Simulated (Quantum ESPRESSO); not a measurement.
# Carriers in BN (2H polytype, cell built by hand), part 4 of 5

Aim: where do the bands of BN (2H polytype, cell built by hand) have their extrema, how heavy are electrons and holes, and what Seebeck coefficient follows?

Quantum ESPRESSO 7.5; DFT PBEsol, scalar-relativistic, plane waves, GBRV ultrasoft pseudopotentials.

So far, gap on the ground-state mesh (eV): step 2 (a first look on a coarse mesh) 5.02; step 3 (relaxing the structure) 4.95. The relaxed cell has a = 2.542, c = 4.205 Å (conventional setting).

### 5. Bands over the whole zone

Transport needs the bands over the whole zone. They are solved at fixed density on 18×18×8 points, with empty bands.

nscf.in reads:

```
&CONTROL
  verbosity = 'high'
  calculation = 'nscf'
  prefix      = 'x'
  outdir      = './tmp'
  pseudo_dir  = './pseudo'
/
&SYSTEM
  nbnd = 18
  ibrav       = 0
  nat         = 4
  ntyp        = 2
  ecutwfc     = 45.0
  ecutrho     = 270.0
  occupations = 'fixed'
/
&ELECTRONS
  diago_full_acc = .true.
  diago_thr_init = 1.0d-9
  conv_thr         = 1.0d-12
  mixing_beta      = 0.7
  electron_maxstep = 100
/
ATOMIC_SPECIES
 B      10.8100  B.upf
 N      14.0070  N.upf
CELL_PARAMETERS angstrom
     2.542223034    0.000000000    0.000000000
    -1.271111517    2.201629729    0.000000000
     0.000000000    0.000000000    4.205234747
ATOMIC_POSITIONS crystal
 B      0.333333333   0.666666667   0.000268595
 B      0.666666667   0.333333333   0.500268595
 N      0.333333333   0.666666667   0.374731405
 N      0.666666667   0.333333333   0.874731405
K_POINTS automatic
 18 18 8 0 0 0
```

Command:

```bash
$ OMP_NUM_THREADS=1 mpirun -n 4 pw.x -nk 4 -in nscf.in > nscf.out
```

What it wrote:

```text
[banner, memory and clock lines left out]
Program PWSCF v.7.5

     Atomic positions and unit cell read from directory:
     ./tmp/x.save/

     Message from routine setup:
     using ibrav=0 with symmetry is DISCOURAGED, use correct ibrav instead

     G-vector sticks info

     bravais-lattice index     =            0
     lattice parameter (alat)  =       4.8041  a.u.
     unit-cell volume          =     158.8345 (a.u.)^3
     number of atoms/cell      =            4
     number of atomic types    =            2
     number of electrons       =        16.00
     number of Kohn-Sham states=           18
     kinetic-energy cutoff     =      45.0000  Ry
     charge density cutoff     =     270.0000  Ry
     Exchange-correlation= SLA  PW   PSX  PSC
                           (   1   4  10   8   0   0   0)

     celldm(1)=   4.804105  celldm(2)=   0.000000  celldm(3)=   0.000000
     celldm(4)=   0.000000  celldm(5)=   0.000000  celldm(6)=   0.000000

     crystal axes: (cart. coord. in units of alat)
               a(1) = (   1.000000   0.000000   0.000000 )
               a(2) = (  -0.500000   0.866025   0.000000 )
               a(3) = (   0.000000   0.000000   1.654156 )

     reciprocal axes: (cart. coord. in units 2 pi/alat)
               b(1) = (  1.000000  0.577350 -0.000000 )
               b(2) = (  0.000000  1.154701  0.000000 )
               b(3) = (  0.000000 -0.000000  0.604538 )

     PseudoPot. # 1 for B  read from file:
     ./pseudo/B.upf
     Pseudo is Ultrasoft + core correction, Zval =  3.0
     Using radial grid of  781 points,  4 beta functions with:
                l(1) =   0
                l(2) =   0
                l(3) =   1
                l(4) =   1
     Q(r) pseudized with  8 coefficients,  rinner =    1.100   1.100   1.100

     PseudoPot. # 2 for N  read from file:
     ./pseudo/N.upf
     Pseudo is Ultrasoft + core correction, Zval =  5.0
     Using radial grid of  729 points,  4 beta functions with:
                l(1) =   0
                l(2) =   0
                l(3) =   1
                l(4) =   1
     Q(r) pseudized with  8 coefficients,  rinner =    0.900   0.900   0.900

     atomic species   valence    mass     pseudopotential
     B                 3.00    10.81000     B ( 1.00)
     N                 5.00    14.00700     N ( 1.00)

     12 Sym. Ops. (no inversion) found ( 6 have fractional translation)

   Cartesian axes

     site n.     atom                  positions (alat units)
         1        B      tau(   1) = (  -0.0000000   0.5773503   0.0004443  )
         2        B      tau(   2) = (   0.5000000   0.2886751   0.8275225  )
         3        N      tau(   3) = (  -0.0000000   0.5773503   0.6198644  )
         4        N      tau(   4) = (   0.5000000   0.2886751   1.4469426  )

   Crystallographic axes

     site n.     atom                  positions (cryst. coord.)
         1        B      tau(   1) = (  0.3333333  0.6666667  0.0002686  )
         2        B      tau(   2) = (  0.6666667  0.3333333  0.5002686  )
         3        N      tau(   3) = (  0.3333333  0.6666667  0.3747314  )
         4        N      tau(   4) = (  0.6666667  0.3333333  0.8747314  )

     number of k points=   185
                       cart. coord. in units 2pi/alat
        k(    1) = (   0.0000000   0.0000000   0.0000000), wk =   0.0007716
        k(    2) = (   0.0000000   0.0000000   0.0755672), wk =   0.0015432
        k(    3) = (   0.0000000   0.0000000   0.1511344), wk =   0.0015432
        k(    4) = (   0.0000000   0.0000000   0.2267016), wk =   0.0015432
        k(    5) = (   0.0000000   0.0000000  -0.3022689), wk =   0.0007716
        k(    6) = (   0.0000000   0.0641500   0.0000000), wk =   0.0046296
        [...]

                       cryst. coord.
        k(    1) = (   0.0000000   0.0000000   0.0000000), wk =   0.0007716
        k(    2) = (   0.0000000   0.0000000   0.1250000), wk =   0.0015432
        k(    3) = (   0.0000000   0.0000000   0.2500000), wk =   0.0015432
        k(    4) = (   0.0000000   0.0000000   0.3750000), wk =   0.0015432
        k(    5) = (   0.0000000   0.0000000  -0.5000000), wk =   0.0007716
        k(    6) = (   0.0000000   0.0555556   0.0000000), wk =   0.0046296
        [...]

     Dense  grid:    11897 G-vectors     FFT dimensions: (  25,  25,  48)

     Smooth grid:     6459 G-vectors     FFT dimensions: (  24,  24,  36)

     Dynamical RAM for                 wfc:       0.22 MB

     Dynamical RAM for     wfc (w. buffer):       0.22 MB

     Dynamical RAM for           str. fact:       0.36 MB

     Dynamical RAM for           local pot:       0.00 MB

     Dynamical RAM for          nlocal pot:       0.40 MB

     Dynamical RAM for                qrad:       0.75 MB

     Dynamical RAM for          rho,v,vnew:       1.23 MB

     Dynamical RAM for           G-vectors:       0.73 MB

     Dynamical RAM for          h,s,v(r/c):       0.06 MB

     Dynamical RAM for          <psi|beta>:       0.01 MB

     Dynamical RAM for                 psi:       0.44 MB

     Dynamical RAM for                hpsi:       0.44 MB

     Dynamical RAM for                spsi:       0.44 MB

     Dynamical RAM for      wfcinit/wfcrot:       0.45 MB

     Dynamical RAM for           addusdens:       2.18 MB

     The potential is recalculated from file :
     ./tmp/x.save/charge-density

     Starting wfcs are   16 randomized atomic wfcs +    2 random wfcs

     Band Structure Calculation
     Davidson diagonalization with overlap

     Computing kpt #:     1  of    47 on this pool

     Computing kpt #:     2  of    47 on this pool

     Computing kpt #:     3  of    47 on this pool

     Computing kpt #:     4  of    47 on this pool

     Computing kpt #:     5  of    47 on this pool

     Computing kpt #:     6  of    47 on this pool

     Computing kpt #:     7  of    47 on this pool

     Computing kpt #:     8  of    47 on this pool

     Computing kpt #:     9  of    47 on this pool

     Computing kpt #:    10  of    47 on this pool

     Computing kpt #:    11  of    47 on this pool

     Computing kpt #:    12  of    47 on this pool

     Computing kpt #:    13  of    47 on this pool

     Computing kpt #:    14  of    47 on this pool

     Computing kpt #:    15  of    47 on this pool

     Computing kpt #:    16  of    47 on this pool

[...]
Computing kpt #:    40  of    47 on this pool

     Computing kpt #:    41  of    47 on this pool

     Computing kpt #:    42  of    47 on this pool

     Computing kpt #:    43  of    47 on this pool

     Computing kpt #:    44  of    47 on this pool

     Computing kpt #:    45  of    47 on this pool

     Computing kpt #:    46  of    47 on this pool

     Computing kpt #:    47  of    47 on this pool

     ethr =  1.00E-09,  avg # of iterations = 21.3

     End of band structure calculation

          k = 0.0000 0.0000 0.0000 (   785 PWs)   bands (ev):

    -9.1211  -4.8980   0.2953   9.2048   9.2048  11.0684  11.3510  11.3510
    19.6816  19.6816  19.9234  20.8930  22.1285  23.2428  23.2428  27.4871
    32.7524  32.7524

          k = 0.0000 0.0000 0.0756 (   797 PWs)   bands (ev):

    -9.0267  -5.2503   0.8149   9.2718   9.2718  10.5416  11.2485  11.2485
    19.7948  19.7948  20.1484  20.8880  22.2471  23.0604  23.0604  27.2401
    33.0277  33.0538

          k = 0.0000 0.0000 0.1511 (   815 PWs)   bands (ev):

    -8.7454  -6.0269   2.0866   9.2026   9.4674   9.4674  10.9693  10.9693
    20.1197  20.1197  20.5352  20.8750  22.5764  22.5764  22.7002  26.5709
    33.5961  33.9325

          k = 0.0000 0.0000 0.2267 (   815 PWs)   bands (ev):

    -8.2828  -6.8794   3.7403   7.4550   9.7742   9.7742  10.5814  10.5814
    20.6193  20.6193  20.7504  20.8565  21.9275  21.9275  23.5388  25.6332
    34.1986  35.0040

     [... levels at further points cut ...]
          k = 0.3333 0.5774-0.3023 (   798 PWs)   bands (ev):

    -3.5750  -3.5750   2.4453   2.4453   3.4823   3.4823   8.2841   8.2841
    20.6332  20.6332  21.3715  21.3715  25.8137  25.8137  28.0822  28.0822
    30.1507  30.1507

     highest occupied, lowest unoccupied level (ev):    11.3510   16.3005

     XML data file, pseudopotentials, collected wavefunctions
```

Wall time 6.9 s (4 MPI ranks of Arm Neoverse V1, shared host); peak memory 0.08 GiB.

This step gave:

```yaml
gap_on_the_band_mesh: 4.949 eV
```

### 6. Bands along a path

Eigenvalues along a path through the zone show the dispersion between the points of the mesh.

A path through the symmetry points, for the eye.

bands.in, as its differences from nscf.in of step 5:

```diff
@@ -2,3 +2,3 @@
   verbosity = 'high'
-  calculation = 'nscf'
+  calculation = 'bands'
   prefix      = 'x'
@@ -35,3 +35,12 @@
  N      0.666666667   0.333333333   0.874731405
-K_POINTS automatic
- 18 18 8 0 0 0
+K_POINTS crystal
+ 75
+   0.000000000  0.000000000  0.000000000 1
+   0.062500000  0.000000000  0.000000000 1
+   0.125000000  0.000000000  0.000000000 1
+   0.187500000  0.000000000  0.000000000 1
+   0.250000000  0.000000000  0.000000000 1
+   0.312500000  0.000000000  0.000000000 1
+   0.375000000  0.000000000  0.000000000 1
+   0.437500000  0.000000000  0.000000000 1
+      [... 67 more points cut here ...]
```

Command:

```bash
$ OMP_NUM_THREADS=1 mpirun -n 4 pw.x -nk 4 -in bands.in > bands.out
```

What it wrote:

```text
[banner, memory and clock lines left out]
Program PWSCF v.7.5

     Atomic positions and unit cell read from directory:
     ./tmp/x.save/

     Message from routine setup:
     using ibrav=0 with symmetry is DISCOURAGED, use correct ibrav instead

     G-vector sticks info

     bravais-lattice index     =            0
     lattice parameter (alat)  =       4.8041  a.u.
     unit-cell volume          =     158.8345 (a.u.)^3
     number of atoms/cell      =            4
     number of atomic types    =            2
     number of electrons       =        16.00
     number of Kohn-Sham states=           18
     kinetic-energy cutoff     =      45.0000  Ry
     charge density cutoff     =     270.0000  Ry
     Exchange-correlation= SLA  PW   PSX  PSC
                           (   1   4  10   8   0   0   0)

     celldm(1)=   4.804105  celldm(2)=   0.000000  celldm(3)=   0.000000
     celldm(4)=   0.000000  celldm(5)=   0.000000  celldm(6)=   0.000000

     crystal axes: (cart. coord. in units of alat)
               a(1) = (   1.000000   0.000000   0.000000 )
               a(2) = (  -0.500000   0.866025   0.000000 )
               a(3) = (   0.000000   0.000000   1.654156 )

     reciprocal axes: (cart. coord. in units 2 pi/alat)
               b(1) = (  1.000000  0.577350 -0.000000 )
               b(2) = (  0.000000  1.154701  0.000000 )
               b(3) = (  0.000000 -0.000000  0.604538 )

     PseudoPot. # 1 for B  read from file:
     ./pseudo/B.upf
     Pseudo is Ultrasoft + core correction, Zval =  3.0
     Using radial grid of  781 points,  4 beta functions with:
                l(1) =   0
                l(2) =   0
                l(3) =   1
                l(4) =   1
     Q(r) pseudized with  8 coefficients,  rinner =    1.100   1.100   1.100

     PseudoPot. # 2 for N  read from file:
     ./pseudo/N.upf
     Pseudo is Ultrasoft + core correction, Zval =  5.0
     Using radial grid of  729 points,  4 beta functions with:
                l(1) =   0
                l(2) =   0
                l(3) =   1
                l(4) =   1
     Q(r) pseudized with  8 coefficients,  rinner =    0.900   0.900   0.900

     atomic species   valence    mass     pseudopotential
     B                 3.00    10.81000     B ( 1.00)
     N                 5.00    14.00700     N ( 1.00)

     12 Sym. Ops. (no inversion) found ( 6 have fractional translation)

   Cartesian axes

     site n.     atom                  positions (alat units)
         1        B      tau(   1) = (  -0.0000000   0.5773503   0.0004443  )
         2        B      tau(   2) = (   0.5000000   0.2886751   0.8275225  )
         3        N      tau(   3) = (  -0.0000000   0.5773503   0.6198644  )
         4        N      tau(   4) = (   0.5000000   0.2886751   1.4469426  )

   Crystallographic axes

     site n.     atom                  positions (cryst. coord.)
         1        B      tau(   1) = (  0.3333333  0.6666667  0.0002686  )
         2        B      tau(   2) = (  0.6666667  0.3333333  0.5002686  )
         3        N      tau(   3) = (  0.3333333  0.6666667  0.3747314  )
         4        N      tau(   4) = (  0.6666667  0.3333333  0.8747314  )

     number of k points=    75
                       cart. coord. in units 2pi/alat
        k(    1) = (   0.0000000   0.0000000   0.0000000), wk =   0.0266667
        k(    2) = (   0.0625000   0.0360844   0.0000000), wk =   0.0266667
        k(    3) = (   0.1250000   0.0721688   0.0000000), wk =   0.0266667
        k(    4) = (   0.1875000   0.1082532   0.0000000), wk =   0.0266667
        k(    5) = (   0.2500000   0.1443376   0.0000000), wk =   0.0266667
        k(    6) = (   0.3125000   0.1804220   0.0000000), wk =   0.0266667
        [...]

                       cryst. coord.
        k(    1) = (   0.0000000   0.0000000   0.0000000), wk =   0.0266667
        k(    2) = (   0.0625000  -0.0000000   0.0000000), wk =   0.0266667
        k(    3) = (   0.1250000  -0.0000000   0.0000000), wk =   0.0266667
        k(    4) = (   0.1875000  -0.0000000   0.0000000), wk =   0.0266667
        k(    5) = (   0.2500000  -0.0000000   0.0000000), wk =   0.0266667
        k(    6) = (   0.3125000  -0.0000000   0.0000000), wk =   0.0266667
        [...]

     Dense  grid:    11897 G-vectors     FFT dimensions: (  25,  25,  48)

     Smooth grid:     6459 G-vectors     FFT dimensions: (  24,  24,  36)

     Dynamical RAM for                 wfc:       0.22 MB

     Dynamical RAM for     wfc (w. buffer):       0.22 MB

     Dynamical RAM for           str. fact:       0.36 MB

     Dynamical RAM for           local pot:       0.00 MB

     Dynamical RAM for          nlocal pot:       0.40 MB

     Dynamical RAM for                qrad:       0.75 MB

     Dynamical RAM for          rho,v,vnew:       1.23 MB

     Dynamical RAM for           G-vectors:       0.73 MB

     Dynamical RAM for          h,s,v(r/c):       0.06 MB

     Dynamical RAM for          <psi|beta>:       0.01 MB

     Dynamical RAM for                 psi:       0.44 MB

     Dynamical RAM for                hpsi:       0.44 MB

     Dynamical RAM for                spsi:       0.44 MB

     Dynamical RAM for      wfcinit/wfcrot:       0.45 MB

     Dynamical RAM for           addusdens:       2.18 MB

     The potential is recalculated from file :
     ./tmp/x.save/charge-density

     Starting wfcs are   16 randomized atomic wfcs +    2 random wfcs

     Band Structure Calculation
     Davidson diagonalization with overlap

     Computing kpt #:     1  of    19 on this pool

     Computing kpt #:     2  of    19 on this pool

     Computing kpt #:     3  of    19 on this pool

     Computing kpt #:     4  of    19 on this pool

     Computing kpt #:     5  of    19 on this pool

     Computing kpt #:     6  of    19 on this pool

     Computing kpt #:     7  of    19 on this pool

     Computing kpt #:     8  of    19 on this pool

     Computing kpt #:     9  of    19 on this pool

     Computing kpt #:    10  of    19 on this pool

     Computing kpt #:    11  of    19 on this pool

     Computing kpt #:    12  of    19 on this pool

     Computing kpt #:    13  of    19 on this pool

     Computing kpt #:    14  of    19 on this pool

     Computing kpt #:    15  of    19 on this pool

     Computing kpt #:    16  of    19 on this pool

     Computing kpt #:    17  of    19 on this pool

     Computing kpt #:    18  of    19 on this pool

     Computing kpt #:    19  of    19 on this pool

     ethr =  1.00E-09,  avg # of iterations = 22.0

     End of band structure calculation

          k = 0.0000 0.0000 0.0000 (   785 PWs)   bands (ev):

    -9.1211  -4.8980   0.2953   9.2048   9.2048  11.0684  11.3510  11.3510
    19.6816  19.6816  19.9234  20.8930  22.1285  23.2428  23.2428  27.4871
    32.7524  32.7524

          k = 0.0625 0.0361 0.0000 (   797 PWs)   bands (ev):

    -9.0353  -4.8316   0.3804   8.8001   9.0378  10.9742  11.0281  11.2609
    19.5104  19.8587  20.0983  21.1717  22.4424  23.2683  23.4977  27.3549
    30.9086  32.5100

          k = 0.1250 0.0722 0.0000 (   795 PWs)   bands (ev):

    -8.7792  -4.6371   0.6340   7.7419   8.6074  10.1355  10.7295  11.0009
    19.2108  20.3258  20.3779  21.8772  22.9051  23.6814  24.2002  26.9415
    29.3317  32.1322

          k = 0.1875 0.1083 0.0000 (   805 PWs)   bands (ev):

    -8.3576  -4.3310   1.0503   6.3327   8.0526   8.9235  10.3032  10.6193
    18.8750  20.6471  20.9106  22.2918  23.3786  24.6029  25.2041  26.4125
    28.4289  32.0784

     [... levels at further points cut ...]
          k = 0.3333 0.5774 0.0000 (   801 PWs)   bands (ev):

    -3.7309  -3.7309   1.9597   4.1052   4.1052   5.8251   5.8627   5.8627
    16.3005  24.8554  24.8554  25.0740  25.7663  25.7663  26.5200  26.5200
    31.7750  31.9679

     XML data file, pseudopotentials, collected wavefunctions
```

Elapsed: 3.3 s, on 4 MPI ranks; peak memory 0.08 GiB.

The electronic bands at the labelled points (eV, zero at the Fermi or highest occupied level of the dense run; v1 is the highest filled band, c1 the lowest empty one):

```csv
point,v4,v3,v2,v1,c1,c2,c3,c4
Γ,-2.15,-0.28,0.00,0.00,8.33,8.33,8.57,9.54
M,-6.98,-5.04,-4.51,-2.13,6.58,7.82,10.55,11.43
K,-7.25,-5.53,-5.49,-5.49,4.95,13.50,13.50,13.72
Γ,-2.15,-0.28,0.00,0.00,8.33,8.33,8.57,9.54
A,-1.19,-1.19,-1.19,-1.19,9.48,9.48,9.89,9.89
L,-3.81,-3.81,-3.61,-3.61,6.46,6.46,9.96,9.96
H,-7.87,-7.87,-3.07,-3.07,9.28,9.28,10.02,10.02
A,-1.19,-1.19,-1.19,-1.19,9.48,9.48,9.89,9.89
jump to L,-3.81,-3.81,-3.61,-3.61,6.46,6.46,9.96,9.96
M,-6.98,-5.04,-4.51,-2.13,6.58,7.82,10.55,11.43
jump to H,-7.87,-7.87,-3.07,-3.07,9.28,9.28,10.02,10.02
K,-7.25,-5.53,-5.49,-5.49,4.95,13.50,13.50,13.72
```

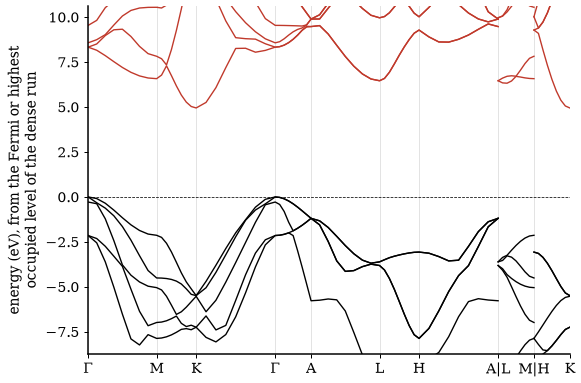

Electronic bands along the path; lines of filled and empty bands in two colours.

The path shows an indirect gap of 4.95 eV (valence top at Γ, conduction bottom at K). The least direct gap is 8.21 eV.

(Continued in part 5 of 5.)

[Launcher and loader lines and one remark on files are left out of these logs.]

[Logs are printed without paths, hosts, clocks, repeated set-up lines and the standing remarks that a program may print on its own settings, such as how far it seeks lower states.]

[Hosts, paths, dates, database ids (printed as entryN), source tags and the programs' standing remarks are cut or masked in the printed files.]
